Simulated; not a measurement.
## Run report: CH6O2Si, molecular dynamics (part 3 of 4)

CH6O2Si, SMILES C=O.[SiH3]O; RKS PBE0-D4/def2-SVP.

Geometry of the input (Å):
```
C  0.3353  0.0631  -2.3652
O  -0.4215  0.6174  -1.6210
H  1.0915  -0.6565  -1.9970
H  0.3126  0.2454  -3.4564
Si -0.1879  -0.0093  1.1594
O  0.0786  -0.4809  2.7248
H  0.0180  1.4557  1.0217
H  0.8233  -0.7729  0.3904
H  -1.5690  -0.3655  0.7434
H  -0.4809  -0.0964  3.3999
```

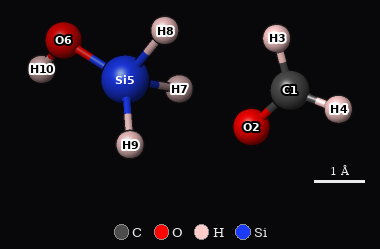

**Figure 1.** The geometry at step 43 of the log (ball-and-stick view, seen at a tilt; atoms are numbered from 1 in the order of the input).

Trajectory as extended XYZ, continued:
```
10
Properties=species:S:1:pos:R:3:forces:R:3 step=29 time_fs=7.2 energy=-13090.00415 temperature=754.1
C     0.3339    0.0927   -2.4021    1.2423  -0.3994  -0.3731
O    -0.3911    0.6022   -1.6236   -1.2254   0.6226   1.3993
H     1.1153   -0.6631   -2.1072   -0.2417   0.0262  -0.1458
H     0.2995    0.4354   -3.4370    0.2213  -0.1575  -1.0680
Si   -0.2386   -0.0573    1.2127    0.6984   1.5461  -5.6718
O     0.1277   -0.4293    2.7093   -1.5891   0.1376   4.0436
H     0.2581    1.3576    0.9118   -0.5787  -0.1523   0.4385
H     0.7103   -0.7614    0.2747   -0.0179  -0.4388   0.5602
H    -1.5343   -0.2366    0.3848    0.1354  -0.1034   1.4517
H    -0.4867    0.0853    3.3147    1.3553  -1.0810  -0.6345
10
Properties=species:S:1:pos:R:3:forces:R:3 step=30 time_fs=7.5 energy=-13089.98879 temperature=739.4
C     0.3362    0.0927   -2.4065    0.8932  -0.2611   0.3479
O    -0.3918    0.6029   -1.6217   -0.8673   0.3749   1.0062
H     1.1152   -0.6640   -2.1119   -0.2343   0.0200  -0.1417
H     0.3012    0.4366   -3.4301    0.2049  -0.0404  -1.4010
Si   -0.2399   -0.0587    1.2134    0.6730   1.5967  -5.7984
O     0.1289   -0.4276    2.7104   -1.4410   0.0142   3.8535
H     0.2646    1.3609    0.9099   -0.6205  -0.2518   0.4568
H     0.7087   -0.7658    0.2724   -0.0552  -0.4169   0.5967
H    -1.5433   -0.2350    0.3770    0.2534  -0.0880   1.5314
H    -0.4803    0.0863    3.3106    1.1937  -0.9476  -0.4515
10
Properties=species:S:1:pos:R:3:forces:R:3 step=31 time_fs=7.8 energy=-13089.96815 temperature=719.5
C     0.3385    0.0927   -2.4109    0.5503  -0.1299   1.0528
O    -0.3926    0.6036   -1.6198   -0.5175   0.1352   0.6183
H     1.1150   -0.6649   -2.1167   -0.2237   0.0110  -0.1360
H     0.3031    0.4379   -3.4239    0.1873   0.0785  -1.7243
Si   -0.2413   -0.0600    1.2140    0.6562   1.6392  -5.8996
O     0.1300   -0.4260    2.7117   -1.2613  -0.1366   3.6188
H     0.2708    1.3641    0.9083   -0.6593  -0.3436   0.4725
H     0.7072   -0.7703    0.2704   -0.0906  -0.3952   0.6301
H    -1.5522   -0.2335    0.3700    0.3600  -0.0748   1.6020
H    -0.4733    0.0867    3.3062    0.9985  -0.7837  -0.2347
10
Properties=species:S:1:pos:R:3:forces:R:3 step=32 time_fs=8.0 energy=-13089.94266 temperature=695.0
C     0.3408    0.0927   -2.4152    0.2157  -0.0030   1.7253
O    -0.3934    0.6042   -1.6179   -0.1787  -0.0948   0.2393
H     1.1146   -0.6657   -2.1216   -0.2098  -0.0007  -0.1289
H     0.3051    0.4392   -3.4188    0.1690   0.1944  -2.0249
Si   -0.2426   -0.0614    1.2144    0.6469   1.6737  -5.9753
O     0.1310   -0.4243    2.7131   -1.0513  -0.3148   3.3410
H     0.2765    1.3671    0.9070   -0.6949  -0.4277   0.4857
H     0.7056   -0.7752    0.2688   -0.1237  -0.3739   0.6601
H    -1.5608   -0.2320    0.3640    0.4556  -0.0635   1.6635
H    -0.4657    0.0867    3.3017    0.7710  -0.5897   0.0142
10
Properties=species:S:1:pos:R:3:forces:R:3 step=34 time_fs=8.5 energy=-13089.88108 temperature=635.9
C     0.3454    0.0927   -2.4236   -0.4219   0.2538   2.9056
O    -0.3950    0.6055   -1.6141    0.4572  -0.5201  -0.4811
H     1.1135   -0.6675   -2.1316   -0.1731  -0.0317  -0.1098
H     0.3093    0.4421   -3.4124    0.1333   0.3955  -2.5030
Si   -0.2452   -0.0639    1.2149    0.6467   1.7203  -6.0507
O     0.1331   -0.4210    2.7163   -0.5536  -0.7450   2.6723
H     0.2868    1.3722    0.9052   -0.7563  -0.5720   0.5037
H     0.7022   -0.7855    0.2669   -0.1821  -0.3337   0.7092
H    -1.5771   -0.2291    0.3550    0.6158  -0.0462   1.7602
H    -0.4492    0.0856    3.2928    0.2339  -0.1209   0.5935
10
Properties=species:S:1:pos:R:3:forces:R:3 step=35 time_fs=8.8 energy=-13089.84805 temperature=604.2
C     0.3477    0.0927   -2.4276   -0.7230   0.3925   3.3829
O    -0.3958    0.6062   -1.6122    0.7514  -0.7138  -0.8182
H     1.1128   -0.6684   -2.1367   -0.1507  -0.0507  -0.0979
H     0.3116    0.4440   -3.4113    0.1174   0.4698  -2.6541
Si   -0.2464   -0.0651    1.2150    0.6536   1.7332  -6.0511
O     0.1341   -0.4194    2.7181   -0.2788  -0.9879   2.2953
H     0.2912    1.3743    0.9048   -0.7818  -0.6322   0.5086
H     0.7003   -0.7910    0.2665   -0.2070  -0.3150   0.7280
H    -1.5848   -0.2278    0.3521    0.6813  -0.0398   1.7961
H    -0.4406    0.0849    3.2888   -0.0624   0.1439   0.9104
10
Properties=species:S:1:pos:R:3:forces:R:3 step=36 time_fs=9.0 energy=-13089.81616 temperature=573.6
C     0.3500    0.0928   -2.4314   -1.0115   0.5432   3.7693
O    -0.3966    0.6068   -1.6104    1.0285  -0.8942  -1.1377
H     1.1120   -0.6693   -2.1419   -0.1262  -0.0715  -0.0845
H     0.3139    0.4461   -3.4119    0.1037   0.5206  -2.7328
Si   -0.2477   -0.0663    1.2149    0.6639   1.7399  -6.0274
O     0.1350   -0.4179    2.7199    0.0001  -1.2386   1.9043
H     0.2952    1.3760    0.9047   -0.8039  -0.6845   0.5106
H     0.6983   -0.7966    0.2666   -0.2289  -0.2976   0.7428
H    -1.5921   -0.2264    0.3503    0.7379  -0.0347   1.8241
H    -0.4321    0.0843    3.2853   -0.3636   0.4175   1.2314
10
Properties=species:S:1:pos:R:3:forces:R:3 step=37 time_fs=9.2 energy=-13089.78768 temperature=546.3
C     0.3522    0.0928   -2.4350   -1.2867   0.7085   4.0580
O    -0.3973    0.6073   -1.6086    1.2881  -1.0612  -1.4388
H     1.1112   -0.6703   -2.1471   -0.1000  -0.0939  -0.0698
H     0.3163    0.4485   -3.4141    0.0925   0.5446  -2.7334
Si   -0.2489   -0.0674    1.2147    0.6765   1.7410  -5.9802
O     0.1360   -0.4163    2.7218    0.2695  -1.4853   1.5140
H     0.2987    1.3773    0.9048   -0.8224  -0.7290   0.5099
H     0.6962   -0.8024    0.2671   -0.2476  -0.2816   0.7534
H    -1.5989   -0.2251    0.3495    0.7858  -0.0308   1.8446
H    -0.4238    0.0839    3.2826   -0.6556   0.6878   1.5423
10
Properties=species:S:1:pos:R:3:forces:R:3 step=38 time_fs=9.5 energy=-13089.76493 temperature=524.5
C     0.3543    0.0929   -2.4384   -1.5479   0.8891   4.2476
O    -0.3980    0.6079   -1.6068    1.5299  -1.2149  -1.7207
H     1.1102   -0.6713   -2.1523   -0.0727  -0.1171  -0.0540
H     0.3188    0.4512   -3.4179    0.0840   0.5406  -2.6548
Si   -0.2502   -0.0685    1.2144    0.6907   1.7370  -5.9101
O     0.1370   -0.4149    2.7238    0.5135  -1.7140   1.1417
H     0.3017    1.3782    0.9053   -0.8375  -0.7658   0.5063
H     0.6939   -0.8084    0.2681   -0.2632  -0.2670   0.7599
H    -1.6052   -0.2238    0.3499    0.8255  -0.0280   1.8578
H    -0.4159    0.0839    3.2808   -0.9223   0.9402   1.8263
10
Properties=species:S:1:pos:R:3:forces:R:3 step=39 time_fs=9.8 energy=-13089.75006 temperature=510.3
C     0.3564    0.0930   -2.4417   -1.7945   1.0838   4.3417
O    -0.3986    0.6083   -1.6051    1.7540  -1.3554  -1.9832
H     1.1092   -0.6724   -2.1576   -0.0452  -0.1406  -0.0374
H     0.3212    0.4543   -3.4233    0.0782   0.5092  -2.5005
Si   -0.2514   -0.0696    1.2139    0.7059   1.7285  -5.8180
O     0.1380   -0.4135    2.7258    0.7153  -1.9090   0.8058
H     0.3042    1.3786    0.9061   -0.8490  -0.7950   0.5000
H     0.6915   -0.8146    0.2695   -0.2754  -0.2540   0.7621
H    -1.6111   -0.2225    0.3513    0.8572  -0.0261   1.8639
H    -0.4085    0.0845    3.2801   -1.1465   1.1586   2.0656
10
Properties=species:S:1:pos:R:3:forces:R:3 step=40 time_fs=10.0 energy=-13089.74476 temperature=505.4
C     0.3584    0.0932   -2.4446   -2.0253   1.2898   4.3486
O    -0.3991    0.6088   -1.6035    1.9606  -1.4830  -2.2263
H     1.1082   -0.6736   -2.1629   -0.0181  -0.1634  -0.0204
H     0.3238    0.4577   -3.4302    0.0746   0.4528  -2.2785
Si   -0.2526   -0.0706    1.2133    0.7215   1.7158  -5.7047
O     0.1390   -0.4122    2.7278    0.8592  -2.0549   0.5243
H     0.3062    1.3785    0.9072   -0.8570  -0.8167   0.4908
H     0.6888   -0.8209    0.2714   -0.2843  -0.2427   0.7601
H    -1.6164   -0.2212    0.3539    0.8812  -0.0251   1.8632
H    -0.4019    0.0858    3.2806   -1.3124   1.3274   2.2428
10
Properties=species:S:1:pos:R:3:forces:R:3 step=41 time_fs=10.2 energy=-13089.75001 temperature=510.6
C     0.3603    0.0935   -2.4474   -2.2392   1.5026   4.2801
O    -0.3996    0.6092   -1.6020    2.1499  -1.5981  -2.4501
H     1.1072   -0.6749   -2.1682    0.0076  -0.1847  -0.0033
H     0.3264    0.4613   -3.4385    0.0727   0.3753  -2.0001
Si   -0.2538   -0.0716    1.2126    0.7372   1.6993  -5.5710
O     0.1401   -0.4109    2.7299    0.9328  -2.1386   0.3123
H     0.3077    1.3779    0.9086   -0.8614  -0.8308   0.4788
H     0.6861   -0.8274    0.2738   -0.2899  -0.2332   0.7539
H    -1.6212   -0.2199    0.3576    0.8976  -0.0249   1.8558
H    -0.3960    0.0879    3.2825   -1.4072   1.4331   2.3436
10
Properties=species:S:1:pos:R:3:forces:R:3 step=42 time_fs=10.5 energy=-13089.76586 temperature=525.9
C     0.3620    0.0938   -2.4500   -2.4350   1.7167   4.1505
O    -0.4000    0.6095   -1.6005    2.3224  -1.7010  -2.6549
H     1.1062   -0.6763   -2.1735    0.0309  -0.2035   0.0133
H     0.3290    0.4652   -3.4480    0.0718   0.2815  -1.6787
Si   -0.2550   -0.0725    1.2118    0.7528   1.6793  -5.4178
O     0.1412   -0.4098    2.7320    0.9291  -2.1514   0.1798
H     0.3087    1.3769    0.9102   -0.8623  -0.8374   0.4641
H     0.6831   -0.8340    0.2766   -0.2923  -0.2255   0.7434
H    -1.6255   -0.2187    0.3624    0.9064  -0.0255   1.8419
H    -0.3909    0.0909    3.2858   -1.4238   1.4667   2.3585
10
Properties=species:S:1:pos:R:3:forces:R:3 step=43 time_fs=10.8 energy=-13089.79130 temperature=550.6
C     0.3637    0.0943   -2.4523   -2.6114   1.9261   3.9746
O    -0.4003    0.6097   -1.5992    2.4783  -1.7921  -2.8411
H     1.1052   -0.6778   -2.1788    0.0510  -0.2188   0.0292
H     0.3317    0.4692   -3.4585    0.0713   0.1769  -1.3286
Si   -0.2561   -0.0735    1.2109    0.7683   1.6559  -5.2460
O     0.1423   -0.4087    2.7340    0.8476  -2.0904   0.1304
H     0.3091    1.3753    0.9122   -0.8596  -0.8365   0.4465
H     0.6800   -0.8407    0.2798   -0.2914  -0.2196   0.7289
H    -1.6292   -0.2174    0.3683    0.9076  -0.0268   1.8214
H    -0.3867    0.0947    3.2905   -1.3616   1.4253   2.2848
10
Properties=species:S:1:pos:R:3:forces:R:3 step=44 time_fs=11.0 energy=-13089.82438 temperature=582.5
C     0.3652    0.0948   -2.4545   -2.7672   2.1249   3.7671
O    -0.4005    0.6099   -1.5980    2.6179  -1.8716  -3.0091
H     1.1043   -0.6794   -2.1841    0.0670  -0.2297   0.0438
H     0.3344    0.4734   -3.4697    0.0704   0.0666  -0.9635
Si   -0.2572   -0.0743    1.2098    0.7840   1.6292  -5.0565
O     0.1435   -0.4077    2.7361    0.6945  -1.9589   0.1604
H     0.3091    1.3732    0.9144   -0.8533  -0.8282   0.4263
H     0.6767   -0.8476    0.2835   -0.2875  -0.2156   0.7102
H    -1.6324   -0.2162    0.3753    0.9010  -0.0288   1.7944
H    -0.3834    0.0993    3.2965   -1.2269   1.3120   2.1269
10
Properties=species:S:1:pos:R:3:forces:R:3 step=45 time_fs=11.2 energy=-13089.86250 temperature=619.4
C     0.3666    0.0954   -2.4564   -2.9014   2.3077   3.5409
O    -0.4006    0.6100   -1.5968    2.7417  -1.9398  -3.1591
H     1.1033   -0.6812   -2.1894    0.0782  -0.2354   0.0570
H     0.3372    0.4775   -3.4816    0.0686  -0.0445  -0.5959
Si   -0.2584   -0.0752    1.2086    0.8000   1.5991  -4.8504
O     0.1447   -0.4067    2.7382    0.4819  -1.7660   0.2601
H     0.3085    1.3707    0.9168   -0.8433  -0.8123   0.4034
H     0.6732   -0.8546    0.2876   -0.2805  -0.2135   0.6877
H    -1.6350   -0.2150    0.3833    0.8863  -0.0315   1.7608
H    -0.3807    0.1048    3.3039   -1.0315   1.1361   1.8954
10
Properties=species:S:1:pos:R:3:forces:R:3 step=46 time_fs=11.5 energy=-13089.90281 temperature=658.4
C     0.3678    0.0961   -2.4582   -3.0130   2.4699   3.3072
O    -0.4006    0.6101   -1.5958    2.8498  -1.9970  -3.2916
H     1.1025   -0.6831   -2.1946    0.0838  -0.2350   0.0683
H     0.3400    0.4817   -3.4938    0.0654  -0.1522  -0.2361
Si   -0.2595   -0.0760    1.2074    0.8168   1.5653  -4.6285
O     0.1459   -0.4059    2.7403    0.2254  -1.5250   0.4147
H     0.3074    1.3676    0.9195   -0.8295  -0.7888   0.3779
H     0.6696   -0.8617    0.2921   -0.2707  -0.2131   0.6615
H    -1.6372   -0.2138    0.3925    0.8634  -0.0350   1.7208
H    -0.3787    0.1110    3.3123   -0.7915   0.9110   1.6056
10
Properties=species:S:1:pos:R:3:forces:R:3 step=48 time_fs=12.0 energy=-13089.97991 temperature=733.1
C     0.3698    0.0980   -2.4613   -3.1664   2.7185   2.8495
O    -0.4003    0.6099   -1.5942    3.0196  -2.0790  -3.5048
H     1.1009   -0.6874   -2.2050    0.0769  -0.2143   0.0853
H     0.3457    0.4897   -3.5184    0.0537  -0.3452   0.4290
Si   -0.2616   -0.0775    1.2045    0.8555   1.4858  -4.1413
O     0.1483   -0.4043    2.7446   -0.3504  -0.9610   0.8200
H     0.3038    1.3601    0.9256   -0.7905  -0.7186   0.3194
H     0.6618   -0.8764    0.3023   -0.2431  -0.2175   0.5986
H    -1.6399   -0.2115    0.4138    0.7909  -0.0442   1.6209
H    -0.3759    0.1247    3.3319   -0.2461   0.3755   0.9233
10
Properties=species:S:1:pos:R:3:forces:R:3 step=49 time_fs=12.2 energy=-13090.01325 temperature=765.5
C     0.3705    0.0991   -2.4626   -3.2078   2.8007   2.6358
O    -0.4000    0.6097   -1.5936    3.0815  -2.1039  -3.5858
H     1.1001   -0.6897   -2.2101    0.0641  -0.1935   0.0909
H     0.3486    0.4934   -3.5305    0.0448  -0.4264   0.7241
Si   -0.2627   -0.0782    1.2030    0.8788   1.4392  -3.8778
O     0.1495   -0.4036    2.7468   -0.6387  -0.6677   1.0372
H     0.3013    1.3557    0.9290   -0.7652  -0.6716   0.2866
H     0.6577   -0.8839    0.3079   -0.2258  -0.2222   0.5625
H    -1.6405   -0.2104    0.4259    0.7405  -0.0501   1.5610
H    -0.3748    0.1320    3.3427    0.0279   0.0955   0.5654
10
Properties=species:S:1:pos:R:3:forces:R:3 step=50 time_fs=12.5 energy=-13090.04217 temperature=793.8
C     0.3711    0.1004   -2.4638   -3.2257   2.8534   2.4360
O    -0.3996    0.6095   -1.5931    3.1279  -2.1183  -3.6497
H     1.0994   -0.6922   -2.2151    0.0452  -0.1657   0.0948
H     0.3515    0.4968   -3.5421    0.0338  -0.4959   0.9905
Si   -0.2637   -0.0789    1.2013    0.9056   1.3875  -3.6023
O     0.1507   -0.4029    2.7490   -0.9108  -0.3835   1.2453
H     0.2983    1.3509    0.9325   -0.7359  -0.6166   0.2514
H     0.6535   -0.8915    0.3139   -0.2065  -0.2282   0.5236
H    -1.6407   -0.2093    0.4390    0.6799  -0.0568   1.4945
H    -0.3737    0.1394    3.3538    0.2865  -0.1758   0.2160
10
Properties=species:S:1:pos:R:3:forces:R:3 step=51 time_fs=12.8 energy=-13090.06685 temperature=817.9
C     0.3716    0.1018   -2.4649   -3.2206   2.8767   2.2506
O    -0.3990    0.6091   -1.5928    3.1589  -2.1221  -3.6966
H     1.0988   -0.6947   -2.2201    0.0206  -0.1314   0.0972
H     0.3545    0.5000   -3.5531    0.0209  -0.5533   1.2271
Si   -0.2647   -0.0796    1.1996    0.9370   1.3302  -3.3158
O     0.1518   -0.4022    2.7512   -1.1588  -0.1173   1.4340
H     0.2949    1.3458    0.9361   -0.7026  -0.5535   0.2141
H     0.6491   -0.8993    0.3202   -0.1854  -0.2355   0.4822
H    -1.6405   -0.2083    0.4529    0.6087  -0.0645   1.4214
H    -0.3724    0.1466    3.3650    0.5212  -0.4294  -0.1143
10
Properties=species:S:1:pos:R:3:forces:R:3 step=52 time_fs=13.0 energy=-13090.08805 temperature=838.7
C     0.3719    0.1034   -2.4658   -3.1930   2.8710   2.0795
O    -0.3983    0.6087   -1.5926    3.1743  -2.1153  -3.7262
H     1.0981   -0.6973   -2.2250   -0.0090  -0.0911   0.0983
H     0.3575    0.5028   -3.5634    0.0061  -0.5985   1.4339
Si   -0.2657   -0.0802    1.1978    0.9735   1.2669  -3.0193
O     0.1529   -0.4015    2.7535   -1.3772   0.1247   1.5960
H     0.2910    1.3403    0.9399   -0.6652  -0.4822   0.1748
H     0.6447   -0.9072    0.3268   -0.1630  -0.2438   0.4386
H    -1.6399   -0.2072    0.4677    0.5265  -0.0730   1.3418
H    -0.3708    0.1536    3.3761    0.7269  -0.6587  -0.4174
10
Properties=species:S:1:pos:R:3:forces:R:3 step=53 time_fs=13.2 energy=-13090.10688 temperature=857.3
C     0.3720    0.1051   -2.4667   -3.1438   2.8375   1.9214
O    -0.3975    0.6082   -1.5925    3.1741  -2.0979  -3.7384
H     1.0975   -0.7000   -2.2299   -0.0429  -0.0455   0.0986
H     0.3604    0.5053   -3.5728   -0.0104  -0.6319   1.6115
Si   -0.2667   -0.0808    1.1960    1.0159   1.1972  -2.7140
O     0.1540   -0.4008    2.7559   -1.5635   0.3386   1.7264
H     0.2868    1.3345    0.9438   -0.6239  -0.4027   0.1336
H     0.6401   -0.9153    0.3337   -0.1394  -0.2530   0.3933
H    -1.6390   -0.2063    0.4833    0.4330  -0.0826   1.2562
H    -0.3688    0.1603    3.3870    0.9009  -0.8597  -0.6885
10
Properties=species:S:1:pos:R:3:forces:R:3 step=54 time_fs=13.5 energy=-13090.12457 temperature=874.7
C     0.3719    0.1069   -2.4674   -3.0737   2.7774   1.7747
O    -0.3966    0.6076   -1.5926    3.1579  -2.0698  -3.7329
H     1.0968   -0.7027   -2.2347   -0.0802   0.0043   0.0984
H     0.3634    0.5074   -3.5813   -0.0285  -0.6538   1.7607
Si   -0.2676   -0.0814    1.1941    1.0648   1.1207  -2.4011
O     0.1550   -0.4001    2.7584   -1.7166   0.5223   1.8227
H     0.2822    1.3284    0.9478   -0.5787  -0.3152   0.0906
H     0.6354   -0.9235    0.3408   -0.1152  -0.2626   0.3465
H    -1.6378   -0.2054    0.4997    0.3281  -0.0930   1.1648
H    -0.3662    0.1664    3.3975    1.0421  -1.0301  -0.9244
10
Properties=species:S:1:pos:R:3:forces:R:3 step=55 time_fs=13.8 energy=-13090.14230 temperature=892.2
C     0.3717    0.1089   -2.4681   -2.9837   2.6924   1.6376
O    -0.3956    0.6069   -1.5928    3.1255  -2.0310  -3.7094
H     1.0960   -0.7054   -2.2395   -0.1199   0.0573   0.0981
H     0.3664    0.5091   -3.5887   -0.0480  -0.6649   1.8827
Si   -0.2686   -0.0819    1.1921    1.1205   1.0372  -2.0821
O     0.1559   -0.3994    2.7609   -1.8367   0.6750   1.8837
H     0.2772    1.3222    0.9518   -0.5298  -0.2199   0.0462
H     0.6307   -0.9319    0.3480   -0.0907  -0.2726   0.2987
H    -1.6365   -0.2045    0.5168    0.2118  -0.1044   1.0684
H    -0.3630    0.1718    3.4074    1.1510  -1.1691  -1.1237
10
Properties=species:S:1:pos:R:3:forces:R:3 step=56 time_fs=14.0 energy=-13090.16114 temperature=910.8
C     0.3714    0.1110   -2.4687   -2.8748   2.5840   1.5081
O    -0.3944    0.6062   -1.5931    3.0768  -1.9814  -3.6676
H     1.0952   -0.7081   -2.2442   -0.1610   0.1124   0.0980
H     0.3693    0.5104   -3.5950   -0.0686  -0.6655   1.9788
Si   -0.2695   -0.0824    1.1901    1.1831   0.9466  -1.7585
O     0.1567   -0.3986    2.7634   -1.9249   0.7967   1.9089
H     0.2719    1.3158    0.9558   -0.4773  -0.1173   0.0005
H     0.6259   -0.9405    0.3555   -0.0663  -0.2824   0.2503
H    -1.6350   -0.2037    0.5345    0.0847  -0.1165   0.9675
H    -0.3592    0.1766    3.4167    1.2284  -1.2766  -1.2859
```

Time and hardware: the run behind this (10 atoms in its input) took 65 s of wall time on 4 threads of Arm Neoverse V2. The command was `dft run in.yaml --threads 4 --pin off --events-out ev --progress --plain --max-ram 9574MiB`. The host was shared, so the time is rough. The program was a development build.
